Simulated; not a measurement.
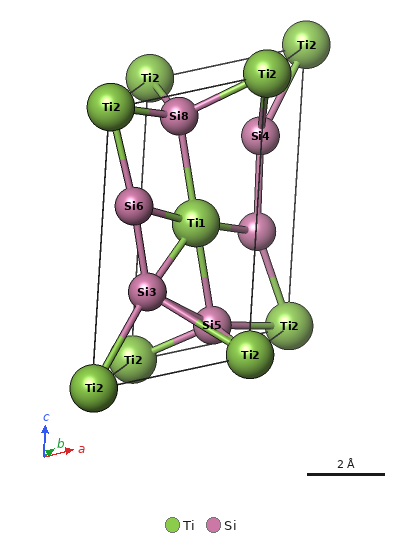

Figure 1. The structure as given in the input (ball-and-stick view of the cell of the calculation, set on other vectors, seen slightly off an axis; atoms are numbered from 1 in the order of the input).

## Geometry relaxation of TiSi₃ (part 1 of 3)

System: TiSi₃ (P1, 8 atoms in the cell).
Method: DFT PBE, scalar-relativistic, plane waves, PAW.

The structure was made by swapping elements on the sites of another compound; it need not be a known phase. The run did not end well. It belongs to a series of runs on one base structure; here: BiF3 (D0_3) type (Fm-3m, No. 225); cell x2, atoms moved at random (sigma 0.15 Å) and cell strained at random (1.5 %), then relaxed without symmetry. Figures and captions count atoms from 1; the log counts them from 0 in places.

Output
```
Engine: dft, aarch64-unknown-linux-gnu
Pseudopotentials: kind: paw
Pseudopotential: Ti, paw, valence charge 12, recommended cutoff 420 eV (normal), Ti.paw
Pseudopotential: Si, paw, valence charge 4, recommended cutoff 420 eV (normal), Si.paw
Functional definition: PBE
  parameter kappa = 0.804
  parameter beta = 0.06672455060314922
  exchange = pbe_x(kappa = kappa, mu = beta*pi^2/3)
  correlation = pbe_c(beta = beta)
Crystal: 8 atoms, lattice volume = 116.903 Å³
Basis set: ecut = 420 eV, 2307 PW (Γ), exchange–correlation on 60×60×108 points (8 copies of the dense FFT grid, shifted against one another)
Bands: 32, of which v1, the nominal top of the filled ones, is band 24 counted from 1 (23 counted from 0)
Symmetry: 1 space group operations
Space group: P1 (ITA 1), of the structure as read, at distance tolerance 4.9e-5 Å
k-points: 112 of 216 (time reversal used)
Non-local potential: Ti, projectors of the file, l = 0: 3, l = 1: 2, l = 2: 3, l = 3: 1
Non-local potential: Si, projectors of the file, l = 0: 2, l = 1: 2, l = 2: 2
PAW form: soft (Blöchl's): semilocal exchange-correlation on the pseudo side does not see the compensation charge
PAW one-centre angular grid: Ti, 590 points (default); XC on 64 Gauss nodes
PAW one-centre angular grid: Si, 110 points (default); XC on 64 Gauss nodes
Initial density: superposition of atomic densities (neutral atoms: chi_scale 0, normalization atom), corrected by the library's trained network
Initial wavefunctions: pseudopotential atomic-orbital guess
Functional: x = pbe(κ = 0.804, μ = 0.2195149727645171), c = pbe(β = 0.06672455060314922)
SCF iter   1: F=—  HF=-8810.983875 eV  |F-HF|=—  |Δ(HF+E_count)|=         —  Δρ=5.56e-3  dr2=4.42e-2  ethr=1.77e-3  ⟨swp⟩=6.1  Hψ=17570  notcnv=0
preconditioner: auto → Kerker (q_TF=auto, 2.352 Å⁻¹)  [metal: Δε(μ)=0.006 eV  Ē_g=6.105 eV  σ=0.100 eV  W_gap=0.03  n_scr=28 (ndim 8)  ℏωp=19.4 eV  f_vac=0.000  D(μ)=7.67/eV (n_scr^D=88)]
SCF iter   2: F=—  HF=-8810.981177 eV  |F-HF|=—  |Δ(HF+E_count)|=   2.70e-3  Δρ=2.95e-3  dr2=1.24e-2  ethr=9.21e-5  ⟨swp⟩=1.0  Hψ=4481  notcnv=0
SCF iter   3: F=—  HF=-8810.980775 eV  |F-HF|=—  |Δ(HF+E_count)|=   4.02e-4  Δρ=4.60e-4  dr2=2.14e-4  ethr=2.58e-5  ⟨swp⟩=2.6  Hψ=4937  notcnv=0
SCF iter   4: F=—  HF=-8810.980768 eV  |F-HF|=—  |Δ(HF+E_count)|=   7.36e-6  Δρ=1.47e-4  dr2=2.15e-5  ethr=4.46e-7  ⟨swp⟩=2.7  Hψ=5475  notcnv=0
SCF iter   5: F=—  HF=-8810.980757 eV  |F-HF|=—  |Δ(HF+E_count)|=   1.01e-5  Δρ=2.63e-5  dr2=7.36e-7  ethr=4.48e-8  ⟨swp⟩=2.1  Hψ=5372  notcnv=0
SCF iter   6: F=-8810.980757 eV  HF=-8810.980757 eV  |F-HF|=1.97e-8  |Δ(HF+E_count)|=   1.59e-8  Δρ=6.38e-6  dr2=4.81e-8  ethr=2.08e-10  ⟨swp⟩=8.6  Hψ=15358  notcnv=0
SCF 1 converged in 6 iterations: F = -8810.980757 eV  dr2 = 4.81e-8
  greatest PAW one-centre occupation: 0.999 electrons in one spin orbital (limit 2), on the Ti atom at site 1 (counted from 0), in its partial waves of l = 0
relax step   1: F+E_penalty+E_count = -8810.98075743 eV  Δ(F+E_penalty+E_count) = +0.000e0 eV  max|allowed force component| = 2.514e0 eV/Å  Δτ_max = 0.0000 Å  P = +9.785 GPa  Ω = 116.903 Å³  (6 SCF iters, dr2 threshold 1.00e-7 eV, accepted)
Crystal: 8 atoms, lattice volume = 120.546 Å³
Basis set: ecut = 420 eV, 2355 PW (Γ), exchange–correlation on 60×60×108 points (8 copies of the dense FFT grid, shifted against one another)
Initial density: handed on by an earlier stage of this run
Initial wavefunctions: those handed on with the density
iter 1 solved again at ethr=2.13e-3 eV; its pass at ethr=3.10e-3 eV (dr2=1.02e0 eV) is discarded
SCF iter   1: F=—  HF=-8812.505556 eV  |F-HF|=—  |Δ(HF+E_count)|=         —  Δρ=1.86e-2  dr2=1.05e0  ethr=2.13e-3  ⟨swp⟩=1.0  Hψ=21256  notcnv=0
preconditioner: auto → Kerker (q_TF=auto, 2.340 Å⁻¹)  [metal: Δε(μ)=0.005 eV  Ē_g=6.056 eV  σ=0.100 eV  W_gap=0.03  n_scr=28 (ndim 8)  ℏωp=19.1 eV  f_vac=0.000  D(μ)=7.03/eV (n_scr^D=68)]
SCF iter   2: F=—  HF=-8812.416274 eV  |F-HF|=—  |Δ(HF+E_count)|=   8.93e-2  Δρ=9.62e-3  dr2=2.57e-1  ethr=2.13e-3  ⟨swp⟩=1.6  Hψ=3689  notcnv=0
SCF iter   3: F=—  HF=-8812.382610 eV  |F-HF|=—  |Δ(HF+E_count)|=   3.37e-2  Δρ=1.30e-3  dr2=2.30e-3  ethr=5.36e-4  ⟨swp⟩=2.9  Hψ=5816  notcnv=0
SCF iter   4: F=—  HF=-8812.382520 eV  |F-HF|=—  |Δ(HF+E_count)|=   9.02e-5  Δρ=3.01e-4  dr2=1.03e-4  ethr=4.79e-6  ⟨swp⟩=2.4  Hψ=5422  notcnv=0
SCF iter   5: F=—  HF=-8812.382499 eV  |F-HF|=—  |Δ(HF+E_count)|=   2.10e-5  Δρ=6.53e-5  dr2=4.95e-6  ethr=2.14e-7  ⟨swp⟩=2.7  Hψ=6371  notcnv=0
SCF iter   6: F=-8812.382498 eV  HF=-8812.382498 eV  |F-HF|=1.18e-7  |Δ(HF+E_count)|=   6.67e-7  Δρ=1.55e-5  dr2=2.35e-7  ethr=1.67e-9  ⟨swp⟩=7.8  Hψ=17048  notcnv=0
SCF 2 converged in 6 iterations: F = -8812.382498 eV  dr2 = 2.35e-7
[... from here on the iterations of each SCF are left out, up to the last one ...]
relax step   2: F+E_penalty+E_count = -8812.38249826 eV  Δ(F+E_penalty+E_count) = -1.402e0 eV  max|allowed force component| = 1.407e0 eV/Å  Δτ_max = 0.1447 Å  P = +2.195 GPa  Ω = 120.546 Å³  energy of the carried Pulay correction = -6.688e-4 eV  (6 SCF iters, dr2 threshold 8.00e-7 eV, accepted)
Crystal: 8 atoms, lattice volume = 120.885 Å³
Basis set: ecut = 420 eV, 2385 PW (Γ), exchange–correlation on 60×60×108 points (8 copies of the dense FFT grid, shifted against one another)
preconditioner: auto → Kerker (q_TF=auto, 2.339 Å⁻¹)  [metal: Δε(μ)=0.006 eV  Ē_g=6.101 eV  σ=0.100 eV  W_gap=0.03  n_scr=26 (ndim 8)  ℏωp=19.1 eV  f_vac=0.000  D(μ)=6.45/eV (n_scr^D=56)]
SCF 3 converged in 6 iterations: F = -8813.362577 eV  dr2 = 1.63e-7
relax step   3: F+E_penalty+E_count = -8813.36257708 eV  Δ(F+E_penalty+E_count) = -9.801e-1 eV  max|allowed force component| = 7.875e-1 eV/Å  Δτ_max = 0.1236 Å  P = -0.106 GPa  Ω = 120.885 Å³  energy of the carried Pulay correction = -7.299e-4 eV  (6 SCF iters, dr2 threshold 8.00e-7 eV, accepted)
Crystal: 8 atoms, lattice volume = 119.238 Å³
Basis set: ecut = 420 eV, 2337 PW (Γ), exchange–correlation on 60×60×108 points (8 copies of the dense FFT grid, shifted against one another)
preconditioner: auto → Kerker (q_TF=auto, 2.344 Å⁻¹)  [metal: Δε(μ)=0.006 eV  Ē_g=6.221 eV  σ=0.100 eV  W_gap=0.03  n_scr=22 (ndim 8)  ℏωp=19.2 eV  f_vac=0.000  D(μ)=5.10/eV (n_scr^D=40)]
SCF 4 converged in 6 iterations: F = -8814.069440 eV  dr2 = 8.90e-8
relax step   4: F+E_penalty+E_count = -8814.06943960 eV  Δ(F+E_penalty+E_count) = -7.069e-1 eV  max|allowed force component| = 6.598e-1 eV/Å  Δτ_max = 0.1373 Å  P = +0.365 GPa  Ω = 119.238 Å³  energy of the carried Pulay correction = -4.310e-4 eV  (6 SCF iters, dr2 threshold 8.00e-7 eV, accepted)
Crystal: 8 atoms, lattice volume = 117.840 Å³
Basis set: ecut = 420 eV, 2299 PW (Γ), exchange–correlation on 60×60×108 points (8 copies of the dense FFT grid, shifted against one another)
preconditioner: auto → Kerker (q_TF=auto, 2.349 Å⁻¹)  [metal: Δε(μ)=0.002 eV  Ē_g=6.335 eV  σ=0.100 eV  W_gap=0.01  n_scr=22 (ndim 8)  ℏωp=19.4 eV  f_vac=0.000  D(μ)=4.57/eV (n_scr^D=36)]
SCF 5 converged in 6 iterations: F = -8814.496050 eV  dr2 = 2.60e-7
relax step   5: F+E_penalty+E_count = -8814.49604952 eV  Δ(F+E_penalty+E_count) = -4.266e-1 eV  max|allowed force component| = 5.125e-1 eV/Å  Δτ_max = 0.2000 Å  P = +1.029 GPa  Ω = 117.840 Å³  energy of the carried Pulay correction = -1.740e-4 eV  (6 SCF iters, dr2 threshold 8.00e-7 eV, accepted)
Crystal: 8 atoms, lattice volume = 116.249 Å³
Basis set: ecut = 420 eV, 2259 PW (Γ), exchange–correlation on 60×60×108 points (8 copies of the dense FFT grid, shifted against one another)
preconditioner: auto → Kerker (q_TF=auto, 2.354 Å⁻¹)  [metal: Δε(μ)=0.004 eV  Ē_g=6.409 eV  σ=0.100 eV  W_gap=0.02  n_scr=26 (ndim 8)  ℏωp=19.5 eV  f_vac=0.000  D(μ)=5.36/eV (n_scr^D=42)]
SCF 6 converged in 6 iterations: F = -8814.743989 eV  dr2 = 1.57e-7
relax step   6: F+E_penalty+E_count = -8814.74398918 eV  Δ(F+E_penalty+E_count) = -2.479e-1 eV  max|allowed force component| = 3.304e-1 eV/Å  Δτ_max = 0.2000 Å  P = +1.272 GPa  Ω = 116.249 Å³  energy of the carried Pulay correction = +1.222e-4 eV  (6 SCF iters, dr2 threshold 8.00e-7 eV, accepted)
Crystal: 8 atoms, lattice volume = 115.819 Å³
Basis set: ecut = 420 eV, 2247 PW (Γ), exchange–correlation on 60×60×108 points (8 copies of the dense FFT grid, shifted against one another)
preconditioner: auto → Kerker (q_TF=auto, 2.356 Å⁻¹)  [metal: Δε(μ)=0.012 eV  Ē_g=6.473 eV  σ=0.100 eV  W_gap=0.07  n_scr=26 (ndim 8)  ℏωp=19.5 eV  f_vac=0.000  D(μ)=4.47/eV (n_scr^D=34)]
SCF 7 converged in 6 iterations: F = -8814.786749 eV  dr2 = 2.10e-7
relax step   7: F+E_penalty+E_count = -8814.78674852 eV  Δ(F+E_penalty+E_count) = -4.276e-2 eV  max|allowed force component| = 9.876e-1 eV/Å  Δτ_max = 0.1951 Å  P = +2.001 GPa  Ω = 115.819 Å³  energy of the carried Pulay correction = +2.029e-4 eV  (6 SCF iters, dr2 threshold 8.00e-7 eV, accepted)
Crystal: 8 atoms, lattice volume = 117.657 Å³
preconditioner: auto → Kerker (q_TF=auto, 2.350 Å⁻¹)  [metal: Δε(μ)=0.007 eV  Ē_g=6.406 eV  σ=0.100 eV  W_gap=0.04  n_scr=26 (ndim 8)  ℏωp=19.4 eV  f_vac=0.000  D(μ)=5.17/eV (n_scr^D=40)]
SCF 8 converged in 6 iterations: F = -8814.844016 eV  dr2 = 1.48e-7
relax step   8: F+E_penalty+E_count = -8814.84401597 eV  Δ(F+E_penalty+E_count) = -5.727e-2 eV  max|allowed force component| = 6.295e-1 eV/Å  Δτ_max = 0.2000 Å  P = +0.548 GPa  Ω = 117.657 Å³  energy of the carried Pulay correction = -1.402e-4 eV  (6 SCF iters, dr2 threshold 8.00e-7 eV, accepted)
Crystal: 8 atoms, lattice volume = 114.721 Å³
Basis set: ecut = 420 eV, 2241 PW (Γ), exchange–correlation on 60×60×108 points (8 copies of the dense FFT grid, shifted against one another)
preconditioner: auto → Kerker (q_TF=auto, 2.360 Å⁻¹)  [metal: Δε(μ)=0.005 eV  Ē_g=6.490 eV  σ=0.100 eV  W_gap=0.03  n_scr=26 (ndim 8)  ℏωp=19.6 eV  f_vac=0.000  D(μ)=4.20/eV (n_scr^D=30)]
SCF 9 converged in 6 iterations: F = -8815.011574 eV  dr2 = 1.11e-7
relax step   9: F+E_penalty+E_count = -8815.01157406 eV  Δ(F+E_penalty+E_count) = -1.676e-1 eV  max|allowed force component| = 3.025e-1 eV/Å  Δτ_max = 0.1568 Å  P = +0.858 GPa  Ω = 114.721 Å³  energy of the carried Pulay correction = +4.106e-4 eV  (6 SCF iters, dr2 threshold 8.00e-7 eV, accepted)
Crystal: 8 atoms, lattice volume = 117.699 Å³
Basis set: ecut = 420 eV, 2295 PW (Γ), exchange–correlation on 60×60×108 points (8 copies of the dense FFT grid, shifted against one another)
preconditioner: auto → Kerker (q_TF=auto, 2.349 Å⁻¹)  [metal: Δε(μ)=0.005 eV  Ē_g=6.464 eV  σ=0.100 eV  W_gap=0.03  n_scr=26 (ndim 8)  ℏωp=19.4 eV  f_vac=0.000  D(μ)=4.40/eV (n_scr^D=34)]
SCF 10 converged in 6 iterations: F = -8815.014557 eV  dr2 = 5.03e-8
relax step  10: F+E_penalty+E_count = -8815.01455726 eV  Δ(F+E_penalty+E_count) = -2.983e-3 eV  max|allowed force component| = 2.046e-1 eV/Å  Δτ_max = 0.1059 Å  P = -0.242 GPa  Ω = 117.699 Å³  energy of the carried Pulay correction = -1.480e-4 eV  (6 SCF iters, dr2 threshold 8.00e-7 eV, accepted)
Crystal: 8 atoms, lattice volume = 116.260 Å³
Basis set: ecut = 420 eV, 2271 PW (Γ), exchange–correlation on 60×60×108 points (8 copies of the dense FFT grid, shifted against one another)
preconditioner: auto → Kerker (q_TF=auto, 2.354 Å⁻¹)  [metal: Δε(μ)=0.005 eV  Ē_g=6.458 eV  σ=0.100 eV  W_gap=0.03  n_scr=26 (ndim 8)  ℏωp=19.5 eV  f_vac=0.000  D(μ)=4.18/eV (n_scr^D=30)]
SCF 11 converged in 6 iterations: F = -8815.064432 eV  dr2 = 3.26e-8
relax step  11: F+E_penalty+E_count = -8815.06443242 eV  Δ(F+E_penalty+E_count) = -4.988e-2 eV  max|allowed force component| = 1.142e-1 eV/Å  Δτ_max = 0.0652 Å  P = -0.237 GPa  Ω = 116.260 Å³  energy of the carried Pulay correction = +1.201e-4 eV  (6 SCF iters, dr2 threshold 8.00e-7 eV, accepted)
Crystal: 8 atoms, lattice volume = 115.846 Å³
Basis set: ecut = 420 eV, 2261 PW (Γ), exchange–correlation on 60×60×108 points (8 copies of the dense FFT grid, shifted against one another)
preconditioner: auto → Kerker (q_TF=auto, 2.356 Å⁻¹)  [metal: Δε(μ)=0.004 eV  Ē_g=6.489 eV  σ=0.100 eV  W_gap=0.02  n_scr=26 (ndim 8)  ℏωp=19.5 eV  f_vac=0.000  D(μ)=4.61/eV (n_scr^D=34)]
SCF 12 converged in 6 iterations: F = -8815.086472 eV  dr2 = 4.52e-8
relax step  12: F+E_penalty+E_count = -8815.08647169 eV  Δ(F+E_penalty+E_count) = -2.204e-2 eV  max|allowed force component| = 1.524e-1 eV/Å  Δτ_max = 0.0446 Å  P = -0.562 GPa  Ω = 115.846 Å³  energy of the carried Pulay correction = +1.978e-4 eV  (6 SCF iters, dr2 threshold 8.00e-7 eV, accepted)
Crystal: 8 atoms, lattice volume = 113.656 Å³
Basis set: ecut = 420 eV, 2221 PW (Γ), exchange–correlation on 60×60×108 points (8 copies of the dense FFT grid, shifted against one another)
preconditioner: auto → Kerker (q_TF=auto, 2.363 Å⁻¹)  [metal: Δε(μ)=0.010 eV  Ē_g=6.598 eV  σ=0.100 eV  W_gap=0.06  n_scr=26 (ndim 8)  ℏωp=19.7 eV  f_vac=0.000  D(μ)=4.67/eV (n_scr^D=34)]
SCF 13 converged in 6 iterations: F = -8815.163724 eV  dr2 = 5.53e-8
relax step  13: F+E_penalty+E_count = -8815.16372406 eV  Δ(F+E_penalty+E_count) = -7.725e-2 eV  max|allowed force component| = 1.617e-1 eV/Å  Δτ_max = 0.0620 Å  P = +0.558 GPa  Ω = 113.656 Å³  energy of the carried Pulay correction = +6.137e-4 eV  (6 SCF iters, dr2 threshold 8.00e-7 eV, accepted)
Crystal: 8 atoms, lattice volume = 111.721 Å³
Basis set: ecut = 420 eV, 2175 PW (Γ), exchange–correlation on 60×60×108 points (8 copies of the dense FFT grid, shifted against one another)
preconditioner: auto → Kerker (q_TF=auto, 2.370 Å⁻¹)  [metal: Δε(μ)=0.002 eV  Ē_g=6.710 eV  σ=0.100 eV  W_gap=0.01  n_scr=26 (ndim 8)  ℏωp=19.9 eV  f_vac=0.000  D(μ)=4.05/eV (n_scr^D=30)]
SCF 14 converged in 6 iterations: F = -8815.205121 eV  dr2 = 2.66e-8
relax step  14: F+E_penalty+E_count = -8815.20512142 eV  Δ(F+E_penalty+E_count) = -4.140e-2 eV  max|allowed force component| = 2.388e-1 eV/Å  Δτ_max = 0.0834 Å  P = +2.146 GPa  Ω = 111.721 Å³  energy of the carried Pulay correction = +9.878e-4 eV  (6 SCF iters, dr2 threshold 8.00e-7 eV, accepted)
Crystal: 8 atoms, lattice volume = 112.033 Å³
Basis set: ecut = 420 eV, 2191 PW (Γ), exchange–correlation on 60×60×108 points (8 copies of the dense FFT grid, shifted against one another)
preconditioner: auto → Kerker (q_TF=auto, 2.369 Å⁻¹)  [metal: Δε(μ)=0.015 eV  Ē_g=6.672 eV  σ=0.100 eV  W_gap=0.08  n_scr=26 (ndim 8)  ℏωp=19.8 eV  f_vac=0.000  D(μ)=4.32/eV (n_scr^D=32)]
SCF 15 converged in 6 iterations: F = -8815.008749 eV  dr2 = 1.03e-7
```

Time and hardware: the PBE cell relaxation behind this (8 atoms in its input) was stopped at its time limit after 15 min of wall time on one thread of Arm Neoverse V2, with a peak memory of 0.67 GiB. The command was `dft run input.yaml --threads 1 --pin off --max-ram 2560MiB --backend cpu --events-out ev --progress --plain --runs-dir out`. The host was shared with other jobs. The program was a development build.
